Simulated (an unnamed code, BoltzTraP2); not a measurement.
# Ag3TeF (invented, antiperovskite type): deformation potentials from strained cells

Aim: how do the band edges of Ag3TeF (invented, antiperovskite type) move and split under small strains? The cell was relaxed beforehand at this level; its volume lies 54.9 % under that of the starting entry.

Calculated with the unnamed code; DFT PBEsol, scalar-relativistic, plane waves, PAW.

## 1. The starting structure

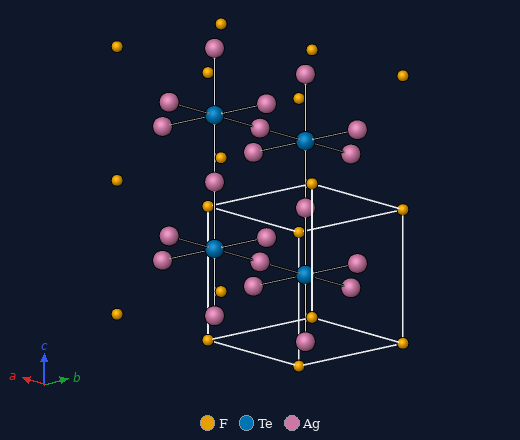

The starting structure, seen from a free direction (fluorine orange, tellurium blue, silver pink). 2×1×2 cells are drawn. Some periodic images of atoms are drawn too.

## 2. Tight relaxation

The runs that follow take small differences, which need a base closer to rest than an ordinary relaxation gives.

input.yaml reads:

```yaml
crystal:
  lattice:
    - [5.1538550481, 0.0, 0.0]
    - [0.0, 5.1538550481, 0.0]
    - [0.0, 0.0, 5.1538550481]
  atoms:
    - { symbol: F, position: [0.0, 0.0, 0.0] }
    - { symbol: Te, position: [0.5, 0.5, 0.5] }
    - { symbol: Ag, position: [0.5, 0.5, 0.0] }
    - { symbol: Ag, position: [0.5, 0.0, 0.5] }
    - { symbol: Ag, position: [0.0, 0.5, 0.5] }
kpoints:
  mp_grid: { grid: [6, 6, 6] }
hamiltonian:
  xc: pbesol
scf:
  occupations: { method: fixed }
output:
  forces: true
  stress: true
  eigenvalues: true
relax:
  adjacent_minimum: "off"
  f_tol: 0.001
  max_steps: 60
  cell: { stress_tol: 0.01 }
```

On the command line:

```
dft run input.yaml --threads 4 --pin off --max-ram 9216MiB --backend cpu --events-out ev --progress --plain --runs-dir out
```

Numbers of over 12 decimals in the logs are rounded to 6 here.

The log of the run:

```text
Engine: dft, x86_64-unknown-linux-gnu
Pseudopotentials: kind: paw
Pseudopotential: F, paw, valence charge 7, recommended cutoff 420 eV (normal), F.paw
Pseudopotential: Te, paw, valence charge 16, recommended cutoff 420 eV (normal), Te.paw
Pseudopotential: Ag, paw, valence charge 19, recommended cutoff 420 eV (normal), Ag.paw
Functional definition: PBEsol
  exchange = pbesol_x
[...]
cell:  # Å, volume = 136.8978 Å³
    - [5.1538550481, 0.0, 0.0]
    - [0.0, 5.1538550481, 0.0]
    - [0.0, 0.0, 5.1538550481]
  atoms:
    - { symbol: F, position: [0.0, 0.0, 0.0] }
    - { symbol: Te, position: [0.5, 0.5, 0.5] }
    - { symbol: Ag, position: [0.5, 0.5, 0.0] }
    - { symbol: Ag, position: [0.5, 0.0, 0.5] }
    - { symbol: Ag, position: [0.0, 0.5, 0.5] }
[key lines of the parts left out:]
SCF converged after 7 iterations
Free energy (F): -30265.404977 eV
Fermi energy:    6.186472 eV
P = ⅓ Tr σ = -0.0050 GPa (-0.050 kbar)
```

Run time: 1.5 s. Hardware: 4 threads of AMD EPYC 9R45, shared host; peak memory 0.59 GiB.

Little changed from the start: no atom moved by 0.005 Å and no cell edge by 0.1 %.

Numbers from this step:

```
free energy                         : -30265.4050 eV
pressure                            : -0.004992 GPa
energy per atom                     : -6053.0810 eV
volume per atom                     : 27.38 Å³
VBM k                               : 0, -0.5, -0.5
CBM k                               : 0, 0, 0
gap on the ground-state mesh        : 1.482 eV
direct gap on the ground-state mesh : 1.690 eV
```

## 3. Curvature at the band edges

The curvature is taken from levels at small steps around each extremum, in 13 directions and at two step lengths.

input.yaml, the sections that differ from step 2:

```yaml
scf:
  occupations: { method: gaussian, width: 0.01 }
  n_extra_bands: 11
output:
  eigenvalues: true
  eigenstates:
    kpoints:
      - [0.0, 0.0, 0.0]
      - [0.006562092, 0.0, 0.0]
      - [0.0, 0.006562092, 0.0]
      - [0.0, 0.0, 0.006562092]
      - [0.0046401, 0.0046401, 0.0]
      - [0.0046401, -0.0046401, 0.0]
      - [0.0046401, 0.0, 0.0046401]
      - [0.0046401, 0.0, -0.0046401]
      [... 204 more points cut here ...]
checkpoint:
  read: start.run
  write: ck
  compress: false
  write_wavefunctions: false
  write_every: 100000
# crystal, kpoints, hamiltonian: as in step 2
# relax: removed
```

The log of the run:

```text
Warning: checkpoint.read: basis.xc_grid differs: saved 2, current 1 (points along each axis for each point of the dense box; where the key is left out runs that use forces, runs that use the stress, dielectric runs by a finite field, finite-displacement phonons, runs of phonons.displacement_patterns under a GGA or a meta-GGA, phonons by method: dfpt, dielectric runs by the response, runs on support functions, runs on [...]
[...]
--- Band table (eV; the first three rows and the last of 20) ---
  k-point 0: bands = [... 36 lower, 3.3384, 5.9792, 5.9792, 5.9792, 7.6688, 8.3465, 8.3465, 13.1980, ... 7 higher]
  k-point 1: bands = [... 36 lower, 3.7202, 5.9209, 5.9852, 5.9852, 7.9404, 8.3889, 8.9309, 12.8546, ... 7 higher]
  k-point 2: bands = [... 36 lower, 4.2167, 5.8250, 5.9910, 5.9910, 8.0692, 8.4846, 10.6899, 12.1004, ... 7 higher]
  k-point 19: bands = [... 36 lower, 5.2822, 5.7061, 5.7061, 5.7061, 9.0781, 9.0781, 9.0781, 13.6140, ... 7 higher]
[key lines of the parts left out:]
SCF converged after 3 iterations
Free energy (F): -30265.405040 eV
Fermi energy:    6.927728 eV
```

Wall time 4.2 s (4 threads); peak memory 0.98 GiB; 16 s of CPU time.

Numbers from this step:

- gap: 1.482 eV
- least direct gap at the extrema: 1.690 eV

Principal masses from central differences at 0.008 and 0.03 1/Å; none where several bands meet, where no mass tensor could be fitted or where the gap at the point is too small for a parabola. Band extrema:

| band | point | k1 | k2 | k3 | valleys in the zone | degeneracy | E - E_VBM (eV) | direct gap there (eV) | m1 (m_e) | m2 (m_e) | m3 (m_e) | DOS mass of one valley (m_e) | conductivity mass (m_e) | non-parabolicity (1/eV) |
| --- | --- | --- | --- | --- | --- | --- | --- | --- | --- | --- | --- | --- | --- | --- |
| conduction | Γ | 0 | 0 | 0 | 1 | 1 | 1.482 | 1.69 | 0.299 | 0.299 | 0.299 | 0.299 | 0.299 | - |
| conduction | M | 0 | -0.5 | -0.5 | 3 | 1 | 1.853 | 1.853 | 0.152 | 1.9 | 1.9 | 0.82 | 0.394 | - |
| valence | M | 0 | -0.5 | -0.5 | 3 | 2 | 0 | 1.853 | - | - | - | - | - | - |
| valence | Γ-R 0.62 | 0.3124 | 0.3124 | 0.3124 | 8 | 1 | -0.0485 | 3.703 | 1.19 | 17.3 | 17.3 | 7.08 | 3.15 | - |

The refined gap is 1.482 eV, within a few meV of the value on the ground-state mesh. Spin–orbit coupling is left out, and with these heavy atoms it can move the edges and change the masses.

## 4. Strained cell: uniform, +0.5 %

Uniform scaling of the cell gives the volume potentials and the stiffness against it.

The cell differs from the one that the last finished run ended in (a 5.154 → 5.180 Å, b 5.154 → 5.180 Å, c 5.154 → 5.180 Å).

input.yaml reads:

```yaml
crystal:
  lattice:
    - [5.1796243233, 0.0, 0.0]
    - [0.0, 5.1796243233, 0.0]
    - [0.0, 0.0, 5.1796243233]
  atoms:
    - { symbol: F, position: [0.0, 0.0, 0.0] }
    - { symbol: Te, position: [0.5, 0.5, 0.5] }
    - { symbol: Ag, position: [0.5, 0.5, 0.0] }
    - { symbol: Ag, position: [0.5, 0.0, 0.5] }
    - { symbol: Ag, position: [0.0, 0.5, 0.5] }
kpoints:
  mp_grid: { grid: [4, 4, 4] }
hamiltonian:
  xc: pbesol
scf:
  occupations: { method: gaussian, width: 0.01 }
  n_extra_bands: 8
output:
  forces: true
  stress: true
  eigenvalues: true
  eigenstates:
    kpoints:
      - [0.0, 0.0, 0.0]
      - [0.0, 0.5, 0.5]
      - [0.5, 0.0, 0.5]
      - [0.5, 0.5, 0.0]
      - [0.0, 0.5, 0.5]
      - [0.5, 0.0, 0.5]
      - [0.5, 0.5, 0.0]
  write_potential: true
  volumetric_format: npy
```

The log of the run:

```text
[...]
Crystal: 5 atoms, lattice volume = 138.962 Å³
Basis set: ecut = 420 eV, 2721 PW (Γ), exchange–correlation on 72×72×72 points (8 copies of the dense FFT grid, shifted against one another)
Bands: 48, of which v1, the nominal top of the filled ones, is band 40 counted from 1 (39 counted from 0)
Symmetry: 48 space group operations
[...]
k-points: 10 of 64
[...]
k-point 0: bands = [... 36 lower, 3.1695, 5.8171, 5.8171, 5.8171, 7.4256, 8.1347, 8.1347, 12.9747, ... 4 higher]
  k-point 1: bands = [... 36 lower, 3.8252, 5.7063, 5.8263, 5.8263, 7.7942, 8.2211, 9.5111, 12.2456, ... 4 higher]
  k-point 2: bands = [... 36 lower, 4.2561, 5.6131, 5.8263, 5.8263, 7.8791, 8.3230, 11.3773, 11.5729, ... 4 higher]
  k-point 9: bands = [... 36 lower, 5.0910, 5.5546, 5.5546, 5.5546, 8.9094, 8.9094, 8.9094, 13.3152, ... 4 higher]
[key lines of the parts left out:]
SCF converged after 8 iterations
Free energy (F): -30265.402420 eV
Fermi energy:    6.719022 eV
P = ⅓ Tr σ = -0.5768 GPa (-5.768 kbar)
```

Wall time 0.7 s (4 threads); peak memory 0.51 GiB; 2.3 s of CPU time.

A gap read on the k-mesh alone can miss the band edges.

From the run's Fermi level; bands 1 to 40 are filled. Levels at the listed points:

| k1 | k2 | k3 | band 38 (eV) | band 39 (eV) | band 40 (eV) | band 41 (eV) | band 42 (eV) | band 43 (eV) |
| --- | --- | --- | --- | --- | --- | --- | --- | --- |
| 0 | 0 | 0 | -0.902 | -0.902 | -0.902 | 0.7066 | 1.416 | 1.416 |
| 0 | 0.5 | 0.5 | -0.8375 | -0.7067 | -0.7067 | 1.109 | 1.572 | 4.768 |
| 0.5 | 0 | 0.5 | -0.8375 | -0.7067 | -0.7067 | 1.109 | 1.572 | 4.768 |
| 0.5 | 0.5 | 0 | -0.8375 | -0.7067 | -0.7067 | 1.109 | 1.572 | 4.768 |
| 0 | 0.5 | 0.5 | -0.8375 | -0.7067 | -0.7067 | 1.109 | 1.572 | 4.768 |
| 0.5 | 0 | 0.5 | -0.8375 | -0.7067 | -0.7067 | 1.109 | 1.572 | 4.768 |
| 0.5 | 0.5 | 0 | -0.8375 | -0.7067 | -0.7067 | 1.109 | 1.572 | 4.768 |

The pressure is -0.58 GPa.

## 5. Strained cell: uniform, -0.5 %

The opposite sign, so that central differences cancel the even orders.

The cell differs from the one that the last finished run ended in (a 5.180 → 5.128 Å, b 5.180 → 5.128 Å, c 5.180 → 5.128 Å).

Edit input.yaml of step 4 so:

```diff
@@ -2,5 +2,5 @@
   lattice:
-    - [5.1796243233, 0.0, 0.0]
-    - [0.0, 5.1796243233, 0.0]
-    - [0.0, 0.0, 5.1796243233]
+    - [5.1280857729, 0.0, 0.0]
+    - [0.0, 5.1280857729, 0.0]
+    - [0.0, 0.0, 5.1280857729]
   atoms:
```

The log of the run:

```text
[...]
Crystal: 5 atoms, lattice volume = 134.855 Å³
Basis set: ecut = 420 eV, 2601 PW (Γ), exchange–correlation on 72×72×72 points (8 copies of the dense FFT grid, shifted against one another)
Bands: 48, of which v1, the nominal top of the filled ones, is band 40 counted from 1 (39 counted from 0)
Symmetry: 48 space group operations
[...]
k-points: 10 of 64
[...]
k-point 0: bands = [... 36 lower, 3.5126, 6.1239, 6.1239, 6.1239, 7.9233, 8.5661, 8.5661, 13.4269, ... 4 higher]
  k-point 1: bands = [... 36 lower, 4.1647, 6.0209, 6.1344, 6.1344, 8.2606, 8.6564, 9.9904, 12.6774, ... 4 higher]
  k-point 2: bands = [... 36 lower, 4.6161, 5.9335, 6.1343, 6.1343, 8.3334, 8.7640, 11.8519, 11.9876, ... 4 higher]
  k-point 9: bands = [... 36 lower, 5.4818, 5.8405, 5.8405, 5.8405, 9.2485, 9.2485, 9.2485, 13.9268, ... 4 higher]
[key lines of the parts left out:]
SCF converged after 8 iterations
Free energy (F): -30265.402034 eV
Fermi energy:    7.135020 eV
P = ⅓ Tr σ = 0.6509 GPa (6.509 kbar)
```

Wall time 0.69 s (4 threads); peak memory 0.53 GiB.

From the run's Fermi level; bands 1 to 40 are filled. Levels at the listed points:

| k1 | k2 | k3 | band 38 (eV) | band 39 (eV) | band 40 (eV) | band 41 (eV) | band 42 (eV) | band 43 (eV) |
| --- | --- | --- | --- | --- | --- | --- | --- | --- |
| 0 | 0 | 0 | -1.011 | -1.011 | -1.011 | 0.7883 | 1.431 | 1.431 |
| 0 | 0.5 | 0.5 | -0.9411 | -0.7884 | -0.7884 | 1.125 | 1.466 | 4.754 |
| 0.5 | 0 | 0.5 | -0.9411 | -0.7884 | -0.7884 | 1.125 | 1.466 | 4.754 |
| 0.5 | 0.5 | 0 | -0.9411 | -0.7884 | -0.7884 | 1.125 | 1.466 | 4.754 |
| 0 | 0.5 | 0.5 | -0.9411 | -0.7884 | -0.7884 | 1.125 | 1.466 | 4.754 |
| 0.5 | 0 | 0.5 | -0.9411 | -0.7884 | -0.7884 | 1.125 | 1.466 | 4.754 |
| 0.5 | 0.5 | 0 | -0.9411 | -0.7884 | -0.7884 | 1.125 | 1.466 | 4.754 |

The pressure is 0.65 GPa.

The run ends at a pressure of 0.65 GPa.

## 6. Strained cell: along z, +0.5 %

A stretch along z lowers the symmetry: it can split degenerate edges and shift valleys on the z axis against those on x and y.

The cell differs from the one that the last finished run ended in (a 5.128 → 5.154 Å, b 5.128 → 5.154 Å, c 5.128 → 5.180 Å).

Edit input.yaml of step 5 so:

```diff
@@ -2,5 +2,5 @@
   lattice:
-    - [5.1280857729, 0.0, 0.0]
-    - [0.0, 5.1280857729, 0.0]
-    - [0.0, 0.0, 5.1280857729]
+    - [5.1538550481, 0.0, 0.0]
+    - [0.0, 5.1538550481, 0.0]
+    - [0.0, 0.0, 5.1796243233]
   atoms:
```

The log of the run:

```text
[...]
Crystal: 5 atoms, lattice volume = 137.582 Å³
Basis set: ecut = 420 eV, 2721 PW (Γ), exchange–correlation on 72×72×72 points (8 copies of the dense FFT grid, shifted against one another)
Bands: 48, of which v1, the nominal top of the filled ones, is band 40 counted from 1 (39 counted from 0)
Symmetry: 16 space group operations
[...]
k-points: 18 of 64
[...]
k-point 0: bands = [... 36 lower, 3.2827, 5.9178, 5.9179, 5.9179, 7.5887, 8.2638, 8.2895, 13.1108, ... 4 higher]
  k-point 1: bands = [... 36 lower, 3.9314, 5.8116, 5.9272, 5.9272, 7.9533, 8.3748, 9.6302, 12.4022, ... 4 higher]
  k-point 2: bands = [... 36 lower, 4.3616, 5.7221, 5.9270, 5.9270, 8.0333, 8.4752, 11.5158, 11.7328, ... 4 higher]
  k-point 17: bands = [... 36 lower, 5.2306, 5.6490, 5.6490, 5.6498, 8.9986, 9.0321, 9.0321, 13.4490, ... 4 higher]
[key lines of the parts left out:]
SCF converged after 8 iterations
Free energy (F): -30265.404995 eV
Fermi energy:    6.857255 eV
P = ⅓ Tr σ = -0.1872 GPa (-1.872 kbar)
```

The job ended after 0.91 s (4 threads; peak memory 0.57 GiB; 3.1 s of CPU time).

From the run's Fermi level; bands 1 to 40 are filled. Levels at the listed points:

| k1 | k2 | k3 | band 38 (eV) | band 39 (eV) | band 40 (eV) | band 41 (eV) | band 42 (eV) | band 43 (eV) |
| --- | --- | --- | --- | --- | --- | --- | --- | --- |
| 0 | 0 | 0 | -0.9394 | -0.9394 | -0.9394 | 0.7314 | 1.407 | 1.432 |
| 0 | 0.5 | 0.5 | -0.8726 | -0.7366 | -0.7315 | 1.12 | 1.544 | 4.763 |
| 0.5 | 0 | 0.5 | -0.8726 | -0.7366 | -0.7315 | 1.12 | 1.544 | 4.763 |
| 0.5 | 0.5 | 0 | -0.8738 | -0.7375 | -0.7375 | 1.1 | 1.519 | 4.737 |
| 0 | 0.5 | 0.5 | -0.8726 | -0.7366 | -0.7315 | 1.12 | 1.544 | 4.763 |
| 0.5 | 0 | 0.5 | -0.8726 | -0.7366 | -0.7315 | 1.12 | 1.544 | 4.763 |
| 0.5 | 0.5 | 0 | -0.8738 | -0.7375 | -0.7375 | 1.1 | 1.519 | 4.737 |

At this level the gap is 1.46 eV on the k-mesh of the self-consistent run, which can miss the band edges.

## 7. Strained cell: along z, -0.5 %

The same strain reversed: the difference of the two runs gives the linear term.

The cell differs from the one that the last finished run ended in (c 5.180 → 5.128 Å).

Edit input.yaml of step 6 so:

```diff
@@ -4,3 +4,3 @@
     - [0.0, 5.1538550481, 0.0]
-    - [0.0, 0.0, 5.1796243233]
+    - [0.0, 0.0, 5.1280857729]
   atoms:
```

The log of the run:

```text
[...]
Crystal: 5 atoms, lattice volume = 136.213 Å³
Basis set: ecut = 420 eV, 2673 PW (Γ), exchange–correlation on 72×72×72 points (8 copies of the dense FFT grid, shifted against one another)
Bands: 48, of which v1, the nominal top of the filled ones, is band 40 counted from 1 (39 counted from 0)
Symmetry: 16 space group operations
[...]
k-points: 18 of 64
[...]
k-point 0: bands = [... 36 lower, 3.3972, 6.0201, 6.0201, 6.0205, 7.7547, 8.4070, 8.4341, 13.2679, ... 4 higher]
  k-point 1: bands = [... 36 lower, 4.0553, 5.9129, 6.0310, 6.0310, 8.0969, 8.4987, 9.8679, 12.5171, ... 4 higher]
  k-point 2: bands = [... 36 lower, 4.5073, 5.8215, 6.0312, 6.0312, 8.1747, 8.6078, 11.7080, 11.8239, ... 4 higher]
  k-point 17: bands = [... 36 lower, 5.3555, 5.7437, 5.7447, 5.7447, 9.1227, 9.1227, 9.1564, 13.6863, ... 4 higher]
[key lines of the parts left out:]
SCF converged after 7 iterations
Free energy (F): -30265.404812 eV
Fermi energy:    6.995244 eV
P = ⅓ Tr σ = 0.2217 GPa (2.217 kbar)
```

Wall time 0.9 s (4 threads); peak memory 0.57 GiB.

From the run's Fermi level; bands 1 to 40 are filled. Levels at the listed points:

| k1 | k2 | k3 | band 38 (eV) | band 39 (eV) | band 40 (eV) | band 41 (eV) | band 42 (eV) | band 43 (eV) |
| --- | --- | --- | --- | --- | --- | --- | --- | --- |
| 0 | 0 | 0 | -0.9752 | -0.9752 | -0.9747 | 0.7595 | 1.412 | 1.439 |
| 0 | 0.5 | 0.5 | -0.9073 | -0.7657 | -0.7603 | 1.112 | 1.493 | 4.734 |
| 0.5 | 0 | 0.5 | -0.9073 | -0.7657 | -0.7603 | 1.112 | 1.493 | 4.734 |
| 0.5 | 0.5 | 0 | -0.9061 | -0.7595 | -0.7595 | 1.133 | 1.518 | 4.783 |
| 0 | 0.5 | 0.5 | -0.9073 | -0.7657 | -0.7603 | 1.112 | 1.493 | 4.734 |
| 0.5 | 0 | 0.5 | -0.9073 | -0.7657 | -0.7603 | 1.112 | 1.493 | 4.734 |
| 0.5 | 0.5 | 0 | -0.9061 | -0.7595 | -0.7595 | 1.133 | 1.518 | 4.783 |

The run ends at a pressure of 0.22 GPa.

## 8. Strained cell: shear along [111], +0.5 %

A shear along [111] gives the trigonal potential and C44.

The cell differs from the one that the last finished run ended in (c 5.128 → 5.154 Å, α 90.0 → 89.4°, β 90.0 → 89.4°, γ 90.0 → 89.4°).

Edit input.yaml of step 7 so:

```diff
@@ -2,5 +2,5 @@
   lattice:
-    - [5.1538550481, 0.0, 0.0]
-    - [0.0, 5.1538550481, 0.0]
-    - [0.0, 0.0, 5.1280857729]
+    - [5.1538550481, 0.0257692752, 0.0257692752]
+    - [0.0257692752, 5.1538550481, 0.0257692752]
+    - [0.0257692752, 0.0257692752, 5.1538550481]
   atoms:
```

The log of the run:

```text
[...]
Crystal: 5 atoms, lattice volume = 136.888 Å³
Basis set: ecut = 420 eV, 2675 PW (Γ), exchange–correlation on 72×72×72 points (8 copies of the dense FFT grid, shifted against one another)
Bands: 48, of which v1, the nominal top of the filled ones, is band 40 counted from 1 (39 counted from 0)
Symmetry: 12 space group operations
[...]
k-points: 13 of 64
[...]
k-point 0: bands = [... 36 lower, 3.3407, 5.9690, 5.9690, 5.9695, 7.6715, 8.3500, 8.3500, 13.0892, ... 4 higher]
  k-point 1: bands = [... 36 lower, 4.0032, 5.8622, 5.9772, 5.9808, 8.0252, 8.4381, 9.7491, 12.4377, ... 4 higher]
  k-point 2: bands = [... 36 lower, 4.4453, 5.7719, 5.9748, 5.9829, 8.1035, 8.5424, 11.6129, 11.7689, ... 4 higher]
  k-point 12: bands = [... 36 lower, 5.3054, 5.6956, 5.6956, 5.6988, 9.0198, 9.1076, 9.1076, 13.5858, ... 4 higher]
[key lines of the parts left out:]
SCF converged after 8 iterations
Free energy (F): -30265.406907 eV
Fermi energy:    6.925078 eV
P = ⅓ Tr σ = 0.0083 GPa (0.083 kbar)
```

The job ended after 0.78 s (4 threads; peak memory 0.56 GiB; 2.5 s of CPU time).

From the run's Fermi level; bands 1 to 40 are filled. Levels at the listed points:

| k1 | k2 | k3 | band 38 (eV) | band 39 (eV) | band 40 (eV) | band 41 (eV) | band 42 (eV) | band 43 (eV) |
| --- | --- | --- | --- | --- | --- | --- | --- | --- |
| 0 | 0 | 0 | -0.9561 | -0.9561 | -0.9555 | 0.7465 | 1.425 | 1.425 |
| 0 | 0.5 | 0.5 | -0.8889 | -0.7472 | -0.7465 | 1.116 | 1.52 | 4.735 |
| 0.5 | 0 | 0.5 | -0.8889 | -0.7472 | -0.7465 | 1.116 | 1.52 | 4.735 |
| 0.5 | 0.5 | 0 | -0.8889 | -0.7472 | -0.7465 | 1.116 | 1.52 | 4.735 |
| 0 | 0.5 | 0.5 | -0.8889 | -0.7472 | -0.7465 | 1.116 | 1.52 | 4.735 |
| 0.5 | 0 | 0.5 | -0.8889 | -0.7472 | -0.7465 | 1.116 | 1.52 | 4.735 |
| 0.5 | 0.5 | 0 | -0.8889 | -0.7472 | -0.7465 | 1.116 | 1.52 | 4.735 |

The run ends at a pressure of 0.01 GPa.

(Continued in part 2 of 2.)

[Launcher and loader lines and one remark on files are left out of these logs.]

[Logs are printed without paths, hosts, clocks, repeated set-up lines and the standing remarks that a program may print on its own settings, such as how far it seeks lower states.]

[Hosts, paths, dates, database ids (printed as entryN), source tags and the programs' standing remarks are cut or masked in the printed files.]
